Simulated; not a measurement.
A series of calculations on C2H6O2Si

**1. Relaxation**

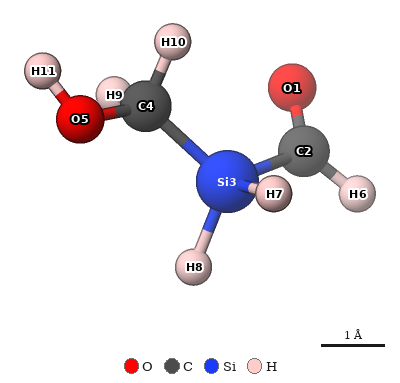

This is the input geometry for a relaxation of C2H6O2Si. The picture is a ball-and-stick view, seen at a tilt.

The run was meant to prepare an end point of a later path (torsion) calculation, from a guessed geometry; whether the relaxed structure still is that end point isn't judged here.

All numbers below come from RHF/cc-pVDZ.

Input
```yaml
crystal:
  periodic: [false, false, false]
  atoms:
    - { symbol: O, position_ang: [-1.1166, 2.0957, 0.3708] }
    - { symbol: C, position_ang: [0.0017, 2.054, 0.0135] }
    - { symbol: Si, position_ang: [0.7287, 0.3621, -0.2393] }
    - { symbol: C, position_ang: [-0.421, -0.9799, 0.1257] }
    - { symbol: O, position_ang: [-0.0483, -2.3538, -0.0332] }
    - { symbol: H, position_ang: [0.6558, 2.9413, -0.1688] }
    - { symbol: H, position_ang: [1.9718, 0.2105, 0.6738] }
    - { symbol: H, position_ang: [1.3108, 0.2495, -1.6279] }
    - { symbol: H, position_ang: [-1.3484, -0.8417, -0.497] }
    - { symbol: H, position_ang: [-0.8519, -0.8753, 1.181] }
    - { symbol: H, position_ang: [-0.8174, -2.9193, 0.2218] }
basis:
  gaussian: { orbitals: cc-pVDZ }
hamiltonian:
  xc: hf
relax:
  f_tol: 0.015
  max_steps: 40
```

Launched with:
```bash
dft run input.yaml --threads 1 --pin off --max-ram 2048MiB --backend cpu --events-out ev --progress --plain --runs-dir out
```

Predict the outcome.

The energy falls by 14.8 kcal/mol in 6 accepted moves (9 points after the start). The largest force component goes from 4.6 to 0.0042 eV/Å. The line search rejected the trial steps at points 2, 4, 8 of the run, counted from 0. The largest move after the best rigid fit is that of H11, 0.17 Å. By element the largest moves are H 0.17 Å, C 0.14 Å, Si 0.11 Å, O 0.10 Å. Some distances before and after: Si3–C4 1.804 → 1.895 Å, C2–Si3 1.859 → 1.938 Å, Si3–H7 1.550 → 1.487 Å, C4–H10 1.145 → 1.096 Å. Among the angles between lasting bonds that change: Si3–C4–O5 121.7° → 107.4°, C2–Si3–C4 113.6° → 106.7°, O1–C2–H6 125.4° → 119.0°.

Step by step:

| step | E − E(0), kcal/mol | largest force component, eV/Å | note |
| --- | --- | --- | --- |
| 0 | 0.00 | 4.5860 |  |
| 1 | -13.13 | 0.9100 |  |
| 2 | -10.24 | 2.5462 | rejected |
| 3 | -14.53 | 0.3488 |  |
| 4 | -14.08 | 0.8826 | rejected |
| 5 | -14.82 | 0.1120 |  |
| 6 | -14.83 | 0.0856 |  |
| 7 | -14.84 | 0.0195 |  |
| 8 | -14.84 | 0.0889 | rejected |
| 9 | -14.84 | 0.0042 |  |

The structure at the end:

```xyz
11

O    -1.1129    2.1458    0.3722
C     0.0223    2.0362    0.0182
Si    0.8047    0.2812   -0.2334
C    -0.5524   -0.9813    0.1598
O     0.0005   -2.2650   -0.0258
H     0.6206    2.9540   -0.1633
H     1.9711    0.1541    0.6798
H     1.2782    0.1763   -1.6389
H    -1.4116   -0.8065   -0.4971
H    -0.9016   -0.8305    1.1872
H    -0.6537   -2.9213    0.1618
```

After the run, drawn alike:

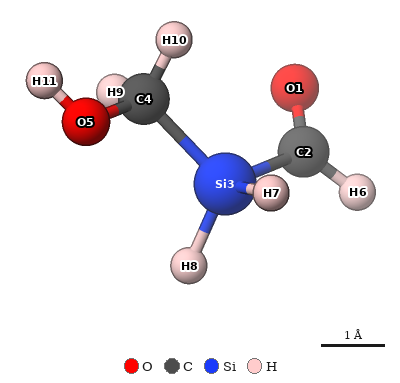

**2. Relaxation**

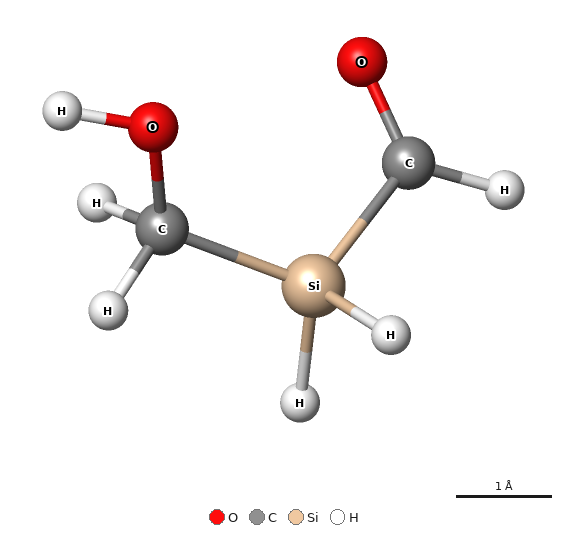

C₂H₆O₂Si, before the relaxation. A ball-and-stick model, seen at a tilt.

The run was meant to prepare an end point of a later path (torsion) calculation, from a guessed geometry; whether the relaxed structure still is that end point isn't judged here.

These are results of RHF/cc-pVDZ, not measurements.

Input
```yaml
crystal:
  periodic: [false, false, false]
  atoms:
    - { symbol: O, position_ang: [-1.1166, 2.0957, 0.3708] }
    - { symbol: C, position_ang: [0.0017, 2.054, 0.0135] }
    - { symbol: Si, position_ang: [0.7287, 0.3621, -0.2393] }
    - { symbol: C, position_ang: [-0.421, -0.9799, 0.1257] }
    - { symbol: O, position_ang: [-0.98322, -1.15447, 1.43153] }
    - { symbol: H, position_ang: [0.6558, 2.9413, -0.1688] }
    - { symbol: H, position_ang: [1.9718, 0.2105, 0.6738] }
    - { symbol: H, position_ang: [1.3108, 0.2495, -1.6279] }
    - { symbol: H, position_ang: [0.07344, -1.95907, -0.12664] }
    - { symbol: H, position_ang: [-1.29563, -0.98302, -0.61273] }
    - { symbol: H, position_ang: [-1.58343, -1.93915, 1.41265] }
basis:
  gaussian: { orbitals: cc-pVDZ }
hamiltonian:
  xc: hf
relax:
  f_tol: 0.015
  max_steps: 40
```

Command:
```bash
dft run input.yaml --threads 1 --pin off --max-ram 2048MiB --backend cpu --events-out ev --progress --plain --runs-dir out
```

What does the optimiser find from here?

Answer. H6 moves most after the best rigid fit: 0.76 Å. Largest moves by element: H 0.76 Å, O 0.73 Å, Si 0.13 Å, C 0.13 Å. Near-neighbour distances that change, for instance: Si3–C4 1.804 → 1.896 Å, C2–Si3 1.859 → 1.939 Å, Si3–H7 1.550 → 1.486 Å, C4–H10 1.145 → 1.095 Å. Bond angles that change, for instance: Si3–C4–O5 121.7° → 106.3°, H9–C4–H10 100.9° → 107.7°, H7–Si3–H8 103.0° → 109.5°. Among other motions, groups turn about C2–Si3 by about 45°. Over 19 accepted moves (26 points after the start) the energy falls by 61.8 kJ/mol. The largest force component goes from 4 to 0.012 eV/Å. The line search rejected the trial steps at points 2, 5, 12, 13, 16, 19, 23 of the run, counted from 0.

The structure at the end:

```xyz
11

O    -1.1669    2.1351   -0.3572
C    -0.0527    1.9772    0.0386
Si    0.8302    0.2776   -0.2615
C    -0.4472   -1.0873    0.0545
O    -0.7130   -1.0680    1.4399
H     0.4621    2.8126    0.5571
H     2.0078    0.1489    0.6351
H     1.2807    0.2633   -1.6803
H    -0.0690   -2.0630   -0.2722
H    -1.3443   -0.8647   -0.5332
H    -1.4454   -1.6342    1.6320
```

After the run, drawn alike:

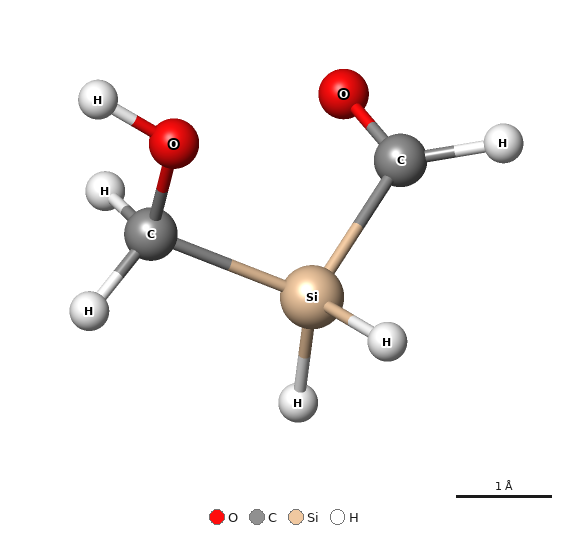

**3. Path**

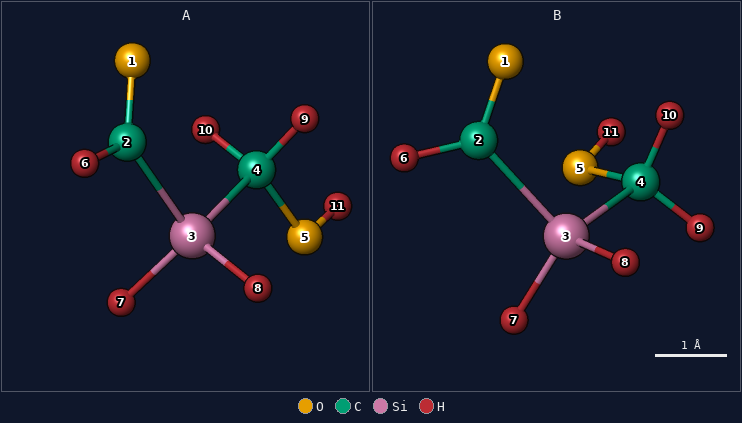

The two relaxed end points of a path for C₂H₆O₂Si. The picture is a ball-and-stick view, seen from a free direction.

Theory: RHF/cc-pVDZ.

Input
```yaml
crystal:
  periodic: [false, false, false]
  atoms:
    - { symbol: O, position_ang: [-1.112933, 2.145829, 0.372036] }
    - { symbol: C, position_ang: [0.022353, 2.036206, 0.018451] }
    - { symbol: Si, position_ang: [0.804804, 0.281216, -0.233155] }
    - { symbol: C, position_ang: [-0.552532, -0.981283, 0.159549] }
    - { symbol: O, position_ang: [0.000382, -2.265001, -0.026045] }
    - { symbol: H, position_ang: [0.620836, 2.953978, -0.162829] }
    - { symbol: H, position_ang: [1.970906, 0.153907, 0.680437] }
    - { symbol: H, position_ang: [1.278733, 0.176455, -1.638459] }
    - { symbol: H, position_ang: [-1.411456, -0.806351, -0.497687] }
    - { symbol: H, position_ang: [-0.902044, -0.830545, 1.18685] }
    - { symbol: H, position_ang: [-0.653849, -2.921311, 0.161254] }
basis:
  gaussian: { orbitals: cc-pVDZ }
hamiltonian:
  xc: hf
neb:
  order_check: false
  images: 7
  f_tol: 0.05
  max_iterations: 60
  initial_path: idpp
  final_atoms:
    - { symbol: O, position_ang: [-1.09024528, 2.06256224, 0.43458306] }
    - { symbol: C, position_ang: [0.08250411, 1.84497926, 0.41450596] }
    - { symbol: Si, position_ang: [0.74725692, 0.31027499, -0.56585804] }
    - { symbol: C, position_ang: [-0.43787079, -1.13140938, -0.23184459] }
    - { symbol: O, position_ang: [-0.26663349, -1.47871012, 1.12478913] }
    - { symbol: H, position_ang: [0.77123366, 2.53502547, 0.94473391] }
    - { symbol: H, position_ang: [2.13462245, -0.00612885, -0.13890354] }
    - { symbol: H, position_ang: [0.74171904, 0.67713557, -2.00866299] }
    - { symbol: H, position_ang: [-0.22568657, -1.97683438, -0.89661719] }
    - { symbol: H, position_ang: [-1.45953453, -0.79465882, -0.43790724] }
    - { symbol: H, position_ang: [-0.93216551, -2.09913598, 1.38158353] }
```

Run as
```bash
dft run input.yaml --threads 1 --pin off --max-ram 2048MiB --backend cpu --events-out ev --progress --plain --runs-dir out
```

### What barrier does the band find between them, and by what path?

The energy climbs by 6.9 kJ/mol to image 4 and then falls by 6.0 kJ/mol, so the end point sits at +0.9 kJ/mol. The motion is a rotation about the Si3–C4 bond by about 115°, with a turn of about 40° about C2–Si3. No bond forms or breaks between the ends. Bond angles that change up to the highest image, for instance: C2–Si3–H8 108.4° → 106.1°. The band converged in 7 iterations. The largest component of the band force went from 1.3 to 0.037 eV/Å. The climbing image converged on the top of the path. Its vibrational analysis gives one imaginary mode (87i cm⁻¹), as a transition state must have.

Energies of the converged images:

```csv
image,path (Å),E (kJ/mol)
0,0.00,0.0
1,0.51,1.1
2,1.01,3.5
3,1.52,6.0
4,2.03,6.9
5,2.52,6.0
6,3.01,3.8
7,3.50,1.7
8,3.99,0.9
```

The geometry at the top of the path:

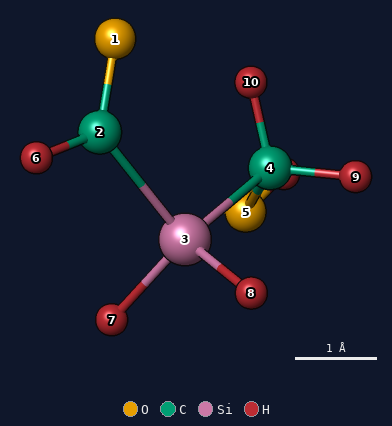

Time and hardware: 4 timed runs behind this took 24 s to 1.9 min of wall time each, on one thread of Arm Neoverse V2. The hosts were shared with other jobs. The program was a development build.
